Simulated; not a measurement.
# C$_{2}$H$_{7}$InO$_{2}$: what the fields show

The calculation's input:

```
crystal:
  periodic: [false, false, false]
  atoms:
    - {symbol: C, position_ang: [-1.488597, 0.610528, -1.126736]}
    - {symbol: C, position_ang: [-0.499236, 1.088548, -0.073545]}
    - {symbol: In, position_ang: [0.860944, -0.423480, 0.625621]}
    - {symbol: O, position_ang: [2.282995, -0.100017, 2.003452]}
    - {symbol: O, position_ang: [0.799397, -2.305875, -0.070541]}
    - {symbol: H, position_ang: [-2.155335, 1.430521, -1.442995]}
    - {symbol: H, position_ang: [-2.128047, -0.204585, -0.755202]}
    - {symbol: H, position_ang: [-0.983861, 0.234378, -2.029573]}
    - {symbol: H, position_ang: [-1.009892, 1.473027, 0.823787]}
    - {symbol: H, position_ang: [0.130646, 1.911881, -0.446567]}
    - {symbol: H, position_ang: [2.808180, -0.881869, 2.205895]}
    - {symbol: H, position_ang: [1.459606, -2.888158, 0.320404]}
basis:
  gaussian:
    orbitals: def2-SVPD
total_charge: 0
hamiltonian:
  xc: {name: PBE0}
output:
  forces: true
  orbitals: {seedname: orbitals}
```

Command:

```sh
dft run input.yaml --threads 2 --pin off --max-ram 5220MiB --events-out events.jsonl --progress --plain --runs-dir runs
```

Geometry: PBE0-D4/def2-SVP; core potentials replace the inner electrons of In.

All numbers below come from an electronic-structure code, isolated molecule in a Gaussian basis; Kohn-Sham density functional theory, functional PBE0.

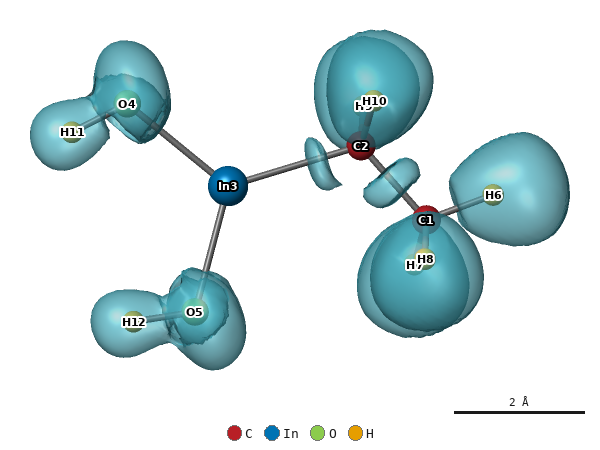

Figure 1. Isosurface of the electron localisation function at 0.8 (cyan), seen across its widest extent. Only the valence region is drawn (cores and ρ < 0.01 e/Å³ removed).

Q: Identify the bonds, lone pairs and shells in this picture.

A: The surface consists of one region between bonded C–C atoms (shared pairs), five regions around hydrogen nuclei, one lobe of the valence shell of C pointing towards In (polar bonds) and two joined regions spread over several atoms (H, O), in which their bonds and any lone pairs are merged. Along the contacts the grid gives the following. C–C (1.52 Å): the ELF peaks at about 0.95 between the atoms, as expected for a covalent bond. In–O (2.01 Å): the ELF peaks at about 0.85 in the valence shell of O, 0.5 Å from its nucleus, and drops to about 0.10 between the two atoms.

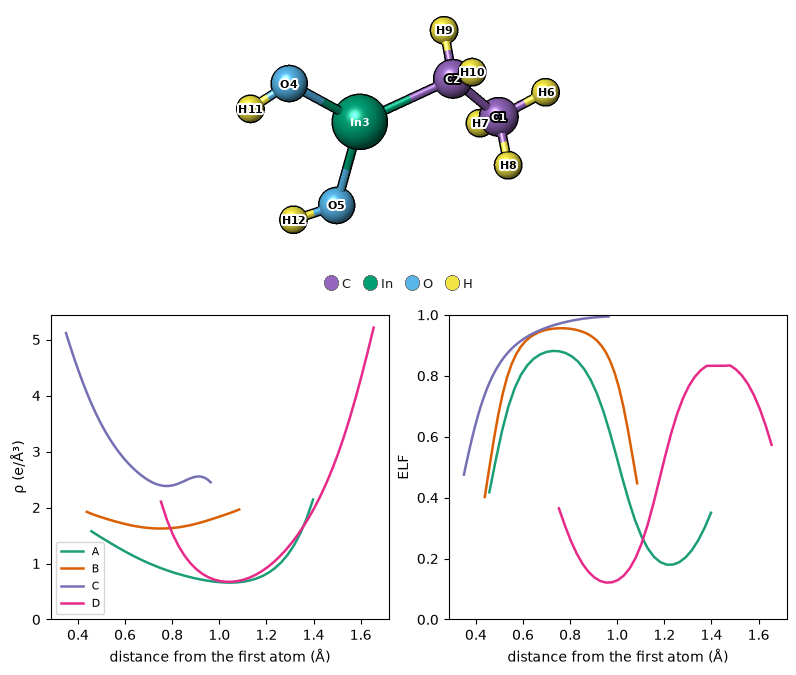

Figure 2. Electron density and ELF along straight lines between neighbouring atoms. The curves leave out the atomic cores. The structure is drawn too.

Q: Which curve belongs to which contact (C–C, C–In, In–O and O–H)? The first atom named is at distance zero.

A: Curve A: C–In (2.15 Å): ρ at the midpoint is about 0.66 e/Å³; the ELF peaks at about 0.90 in the valence shell of C, 0.7 Å from its nucleus, and drops to about 0.20 between the two atoms. Curve B: C–C (1.52 Å): the density is about 1.6 e/Å³ at the midpoint; the ELF peaks at about 0.95 between the atoms: a shared electron pair. Curve C: O–H (0.96 Å): ρ at the midpoint is about 3.6 e/Å³; the ELF climbs to about 1 towards the hydrogen, as it does in any bond to H; an ordinary covalent bond to hydrogen. Curve D: In–O (2.01 Å): ρ at the midpoint is about 0.69 e/Å³; the ELF peaks at about 0.85 in the valence shell of O, 0.5 Å from its nucleus, and drops to about 0.10 between the two atoms.

The run behind this (12 atoms in its input) needed 7.2 s (wall time) on 2 threads of Arm Neoverse V1. The host was shared with other jobs. The program was a development build.
